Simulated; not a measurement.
Geometry relaxation, with input and output: CH$_{3}$ClFSi

System: CH$_{3}$ClFSi, multiplicity 2.
Method: B3LYP/def2-SVP, UKS.

Figures and captions count atoms from 1; the log counts them from 0 in places.

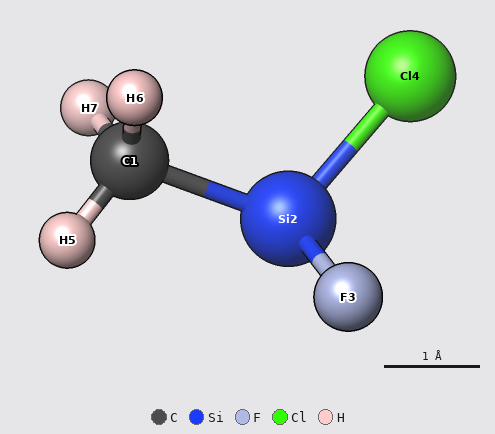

The structure as given in the input (ball-and-stick view, seen at a tilt; atoms are numbered from 1 in the order of the input). Bond lengths as drawn: Cl–Si 2.03 Å, C–H 1.09 Å, C–Si 1.83 Å and F–Si 1.58 Å.

**The input**
```yaml
crystal:
  periodic: [false, false, false]
  atoms:
    - {symbol: C, position_ang: [-0.808500, -0.299000, 0.512200]}
    - {symbol: Si, position_ang: [0.690600, 0.151400, -0.439200]}
    - {symbol: F, position_ang: [1.987000, -0.472300, 0.219100]}
    - {symbol: Cl, position_ang: [0.963100, 2.158500, -0.560900]}
    - {symbol: H, position_ang: [-0.917100, -1.385400, 0.549800]}
    - {symbol: H, position_ang: [-0.740200, 0.080400, 1.533400]}
    - {symbol: H, position_ang: [-1.698800, 0.124800, 0.044100]}
basis:
  gaussian: {orbitals: def2-SVP}
magnetization: {spin_polarized: true, initial_magnetization: 1}
hamiltonian: {xc: {name: B3LYP}}
relax: {}
```

Hardware: 1 thread of Arm Neoverse V2, 24 GiB of memory available, shared host.

Run as:
```bash
dft run molecule.yaml --threads 1 --pin off --max-ram 3480MiB --events-out events.jsonl --progress --plain --runs-dir runs
```

**Output**
```
The last accepted step is kept in runs//last_step.txt (removed where the run ends without a failure and the disk answers)
Functional definition: B3LYP
  name "B3LYP"
  parameter a0 = 0.2
  parameter ax = 0.72
  parameter ac = 0.81
  exchange = (1 - a0 - ax)*slater_x + ax*b88_x + a0*exact_x
  correlation = (1 - ac)*vwn_rpa_c + ac*lyp_c
808 factors; integrals over basis functions are off by at most 3.9e-4 eV
mean field evaluation 1: about -24190.2897 eV, gradient 3.7e1 eV
mean field evaluation 2: about -24185.9004 eV, gradient 4.9e1 eV
mean field evaluation 4: about -24196.3437 eV, gradient 2.4e0 eV
mean field evaluation 8: about -24196.3694 eV, gradient 4.3e-2 eV
mean field evaluation 16: about -24196.3694 eV, gradient 2.7e-5 eV
mean field -24196.36942058 eV, -889.2001753181 hartree, gradient 2.7e-5 eV, S^2 0.751121; 0 other end points of the search recorded, 0 dependent functions left out
the calculation of the forces begins
reference -24196.36963847 eV, -889.2001833252 hartree; 25, 24 occupied and 54, 55 virtual orbitals, 808 factors
relax step   1: F+E_penalty+E_count = -24196.36942058 eV  Δ(F+E_penalty+E_count) = +0.000e0 eV  max|allowed force component| = 1.702e0 eV/Å  Δτ_max = 0.0000 Å  (28 SCF iters, accepted)
these checks for a lower state are left out or cut short: starts, cluster_reference, orbital_swaps, neighbouring_geometries, increment
808 factors; integrals over basis functions are off by at most 4.1e-4 eV
mean field -24196.46739187 eV, -889.2037756966 hartree, gradient 1.5e-5 eV, S^2 0.751324; 0 other end points of the search recorded, 0 dependent functions left out
the calculation of the forces begins
reference -24196.46760964 eV, -889.2037836995 hartree; 25, 24 occupied and 54, 55 virtual orbitals, 808 factors
relax step   2: F+E_penalty+E_count = -24196.46739187 eV  Δ(F+E_penalty+E_count) = -9.797e-2 eV  max|allowed force component| = 7.148e-1 eV/Å  Δτ_max = 0.0851 Å  (30 SCF iters, accepted)
these checks for a lower state are left out or cut short: starts, cluster_reference, orbital_swaps, neighbouring_geometries, increment
808 factors; integrals over basis functions are off by at most 4.2e-4 eV
mean field -24196.48971414 eV, -889.2045960249 hartree, gradient 4.8e-5 eV, S^2 0.751343; 0 other end points of the search recorded, 0 dependent functions left out
the calculation of the forces begins
reference -24196.48993301 eV, -889.2046040684 hartree; 25, 24 occupied and 54, 55 virtual orbitals, 808 factors
relax step   3: F+E_penalty+E_count = -24196.48971414 eV  Δ(F+E_penalty+E_count) = -2.232e-2 eV  max|allowed force component| = 2.246e-1 eV/Å  Δτ_max = 0.0415 Å  (27 SCF iters, accepted)
these checks for a lower state are left out or cut short: starts, cluster_reference, orbital_swaps, neighbouring_geometries, increment
808 factors; integrals over basis functions are off by at most 4.2e-4 eV
mean field evaluation 32: about -24196.4923 eV, gradient 1.5e-5 eV
mean field -24196.49233563 eV, -889.2046923629 hartree, gradient 4.0e-5 eV, S^2 0.751367; 0 other end points of the search recorded, 0 dependent functions left out
the calculation of the forces begins
reference -24196.49255396 eV, -889.2047003863 hartree; 25, 24 occupied and 54, 55 virtual orbitals, 808 factors
relax step   4: F+E_penalty+E_count = -24196.49233563 eV  Δ(F+E_penalty+E_count) = -2.621e-3 eV  max|allowed force component| = 8.712e-2 eV/Å  Δτ_max = 0.0141 Å  (28 SCF iters, accepted)
these checks for a lower state are left out or cut short: starts, cluster_reference, orbital_swaps, neighbouring_geometries, increment
808 factors; integrals over basis functions are off by at most 4.1e-4 eV
mean field -24196.49268480 eV, -889.2047051947 hartree, gradient 2.6e-5 eV, S^2 0.751368; 0 other end points of the search recorded, 0 dependent functions left out
the calculation of the forces begins
reference -24196.49290295 eV, -889.2047132115 hartree; 25, 24 occupied and 54, 55 virtual orbitals, 808 factors
relax step   5: F+E_penalty+E_count = -24196.49268480 eV  Δ(F+E_penalty+E_count) = -3.492e-4 eV  max|allowed force component| = 2.177e-2 eV/Å  Δτ_max = 0.0054 Å  (25 SCF iters, accepted)
these checks for a lower state are left out or cut short: starts, cluster_reference, orbital_swaps, neighbouring_geometries, increment
808 factors; integrals over basis functions are off by at most 4.1e-4 eV
mean field -24196.49273617 eV, -889.2047070823 hartree, gradient 1.3e-5 eV, S^2 0.751368; 0 other end points of the search recorded, 0 dependent functions left out
the calculation of the forces begins
reference -24196.49295427 eV, -889.2047150975 hartree; 25, 24 occupied and 54, 55 virtual orbitals, 808 factors
relax step   6: F+E_penalty+E_count = -24196.49273617 eV  Δ(F+E_penalty+E_count) = -5.137e-5 eV  max|allowed force component| = 1.013e-2 eV/Å  Δτ_max = 0.0034 Å  (26 SCF iters, accepted)
these checks for a lower state are left out or cut short: starts, cluster_reference, orbital_swaps, neighbouring_geometries, increment
808 factors; integrals over basis functions are off by at most 4.1e-4 eV
mean field -24196.49274777 eV, -889.2047075088 hartree, gradient 7.6e-5 eV, S^2 0.751369; 0 other end points of the search recorded, 0 dependent functions left out
the calculation of the forces begins
reference -24196.49296585 eV, -889.2047155230 hartree; 25, 24 occupied and 54, 55 virtual orbitals, 808 factors
relax step   7: F+E_penalty+E_count = -24196.49274777 eV  Δ(F+E_penalty+E_count) = -1.160e-5 eV  max|allowed force component| = 5.950e-3 eV/Å  Δτ_max = 0.0025 Å  (21 SCF iters, accepted)
808 factors; integrals over basis functions are off by at most 4.1e-4 eV
mean field evaluation 64: about -24196.4927 eV, gradient 2.2e-4 eV
```

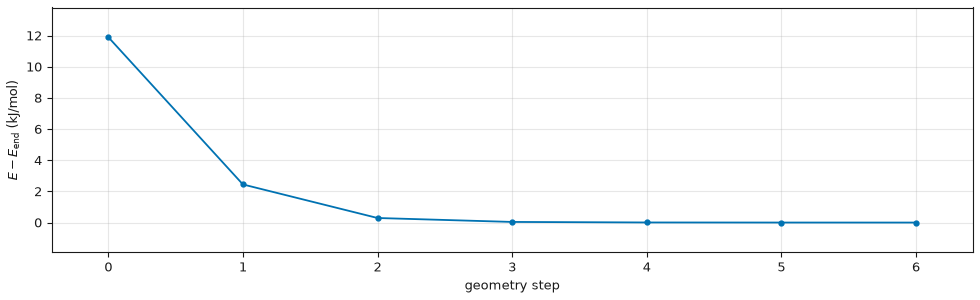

Progress of the relaxation, step by step (the first geometry is step 0 here and step 1 in the log).

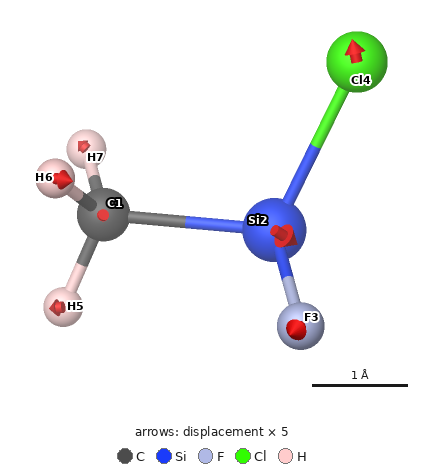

The starting structure with the displacements as red arrows, magnified 5 times (ball-and-stick view, seen at a tilt). The two geometries are laid on each other by the best rigid fit. Over 6 geometry steps the energy falls by 11.9 kJ/mol. The largest force component goes from 1.7 to 0.006 eV/Å. The largest move after the best rigid fit is that of Si2, 0.073 Å. Largest moves by element: Si 0.073 Å, F 0.055 Å, Cl 0.050 Å, H 0.045 Å, C 0.016 Å. Among the contacts that change: Si2–Cl4 2.029 → 2.087 Å, C1–Si2 1.832 → 1.883 Å, Si2–F3 1.582 → 1.633 Å, C1–H5 1.092 → 1.101 Å. Among the angles that change: C1–Si2–F3 111.0° → 107.7°, C1–Si2–Cl4 112.6° → 109.4°. (Atoms are counted from 1 in the order of the input.)

```
mean field -24196.49274777 eV, -889.2047075088 hartree, gradient 7.6e-5 eV, S^2 0.751369; 1 other end points of the search recorded, 0 dependent functions left out
the calculation of the forces begins
reference -24196.49296585 eV, -889.2047155230 hartree; 25, 24 occupied and 54, 55 virtual orbitals, 808 factors
Total energy: -24196.49296585 eV, -889.2047155230 hartree
Atom 0 at    -0.819263    -0.307936     0.504187 Å, force     0.000354     0.001308     0.005950 eV/Å
Atom 1 at     0.708282     0.128555    -0.505811 Å, force     0.001857    -0.003746     0.001596 eV/Å
Atom 2 at     2.006779    -0.488535     0.268364 Å, force    -0.002645     0.001047    -0.000981 eV/Å
Atom 3 at     0.942510     2.201615    -0.547516 Å, force     0.000315     0.002631    -0.000201 eV/Å
Atom 4 at    -0.944835    -1.400278     0.560375 Å, force     0.000787    -0.000173    -0.000433 eV/Å
Atom 5 at    -0.697138     0.090813     1.525723 Å, force     0.001222    -0.001942    -0.004077 eV/Å
Atom 6 at    -1.720234     0.134166     0.053178 Å, force    -0.001889     0.000876    -0.001854 eV/Å
Dipole moment:    -0.406220    -0.197625     0.001320 e Å
```

**Trajectory as extended XYZ (Å, eV, eV/Å), 7 frames, from step=1 to step=7**
```
7
Properties=species:S:1:pos:R:3:forces:R:3 step=1 energy=-24196.36942
C    -0.8085   -0.2990    0.5122   -0.3602  -0.0821   0.3681
Si    0.6906    0.1514   -0.4392   -0.8907  -0.2368  -1.7015
F     1.9870   -0.4723    0.2191    1.4624  -0.7259   0.9645
Cl    0.9631    2.1585   -0.5609    0.0879   1.0962   0.0702
H    -0.9171   -1.3854    0.5498   -0.0367  -0.2992   0.0161
H    -0.7402    0.0804    1.5334   -0.0134   0.1261   0.4275
H    -1.6988    0.1248    0.0441   -0.2494   0.1217  -0.1448
7
Properties=species:S:1:pos:R:3:forces:R:3 step=2 energy=-24196.46739
C    -0.8036   -0.2968    0.5054   -0.3725  -0.2634   0.1384
Si    0.7012    0.1009   -0.5068   -0.3164   0.7002  -0.4349
F     1.9951   -0.4752    0.2508    0.7148  -0.4207   0.3822
Cl    0.9297    2.1815   -0.5250   -0.0009  -0.0288  -0.1001
H    -0.9337   -1.3869    0.5634   -0.0553  -0.0833   0.0283
H    -0.7128    0.0987    1.5291    0.1043   0.0634   0.0270
H    -1.6999    0.1362    0.0415   -0.0740   0.0325  -0.0409
7
Properties=species:S:1:pos:R:3:forces:R:3 step=3 energy=-24196.48971
C    -0.8157   -0.3067    0.5079   -0.1126  -0.0416   0.0829
Si    0.7087    0.1301   -0.4956   -0.0873   0.2131  -0.2246
F     2.0109   -0.4987    0.2479    0.1498  -0.0499   0.1271
Cl    0.9477    2.2129   -0.5453   -0.0131  -0.1654   0.0355
H    -0.9420   -1.3996    0.5703    0.0330   0.0175  -0.0127
H    -0.7179    0.0965    1.5302    0.0230   0.0103  -0.0038
H    -1.7157    0.1239    0.0431    0.0071   0.0161  -0.0044
7
Properties=species:S:1:pos:R:3:forces:R:3 step=4 energy=-24196.49234
C    -0.8179   -0.3072    0.5063   -0.0546  -0.0294   0.0223
Si    0.7085    0.1271   -0.5045    0.0109   0.0871  -0.0157
F     2.0120   -0.4905    0.2592    0.0020  -0.0073   0.0136
Cl    0.9444    2.2048   -0.5447   -0.0090  -0.0731   0.0015
H    -0.9453   -1.4000    0.5651    0.0150   0.0202  -0.0050
H    -0.7073    0.0936    1.5287    0.0200   0.0019  -0.0207
H    -1.7183    0.1306    0.0483    0.0157   0.0008   0.0039
7
Properties=species:S:1:pos:R:3:forces:R:3 step=5 energy=-24196.49269
C    -0.8191   -0.3075    0.5055   -0.0170  -0.0095   0.0004
Si    0.7080    0.1283   -0.5055    0.0207   0.0036   0.0114
F     2.0100   -0.4891    0.2637   -0.0218   0.0041  -0.0062
Cl    0.9435    2.2016   -0.5455   -0.0019  -0.0040  -0.0016
H    -0.9445   -1.4001    0.5626    0.0040   0.0078  -0.0002
H    -0.7022    0.0926    1.5272    0.0086   0.0000  -0.0085
H    -1.7196    0.1325    0.0505    0.0074  -0.0019   0.0047
7
Properties=species:S:1:pos:R:3:forces:R:3 step=6 energy=-24196.49274
C    -0.8193   -0.3077    0.5049   -0.0044  -0.0014  -0.0047
Si    0.7079    0.1287   -0.5058    0.0093  -0.0069   0.0074
F     2.0076   -0.4892    0.2661   -0.0101   0.0027  -0.0039
Cl    0.9431    2.2015   -0.5460    0.0001   0.0053  -0.0011
H    -0.9440   -1.4002    0.5617    0.0006   0.0017   0.0007
H    -0.6991    0.0923    1.5260    0.0029  -0.0002  -0.0017
H    -1.7201    0.1330    0.0516    0.0017  -0.0013   0.0033
7
Properties=species:S:1:pos:R:3:forces:R:3 step=7 energy=-24196.49275
C    -0.8193   -0.3079    0.5042    0.0004   0.0013   0.0060
Si    0.7083    0.1286   -0.5058    0.0019  -0.0037   0.0016
F     2.0068   -0.4885    0.2684   -0.0026   0.0010  -0.0010
Cl    0.9425    2.2016   -0.5475    0.0003   0.0026  -0.0002
H    -0.9448   -1.4003    0.5604    0.0008  -0.0002  -0.0004
H    -0.6971    0.0908    1.5257    0.0012  -0.0019  -0.0041
H    -1.7202    0.1342    0.0532   -0.0019   0.0009  -0.0019
```

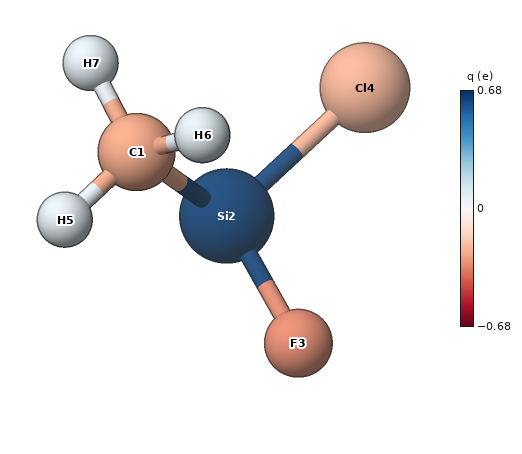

Mulliken charges, as the colour of each atom (ball-and-stick view, seen at a tilt; atoms are numbered from 1 in the order of the input). By element: C −0.26, Si +0.64, F −0.33, Cl −0.25 and H +0.06 to +0.07 e.

**Results in brief**

- outcome: converged
- total energy: −889.204716 hartree
- basis functions: 79
- largest force: 0.006 eV/Å
- ⟨S²⟩: 0.751
- SCF solution under orbital rotations: stable
- dipole moment: 2.17 D
- wall time: 29 s
- peak memory: 0.2 GiB
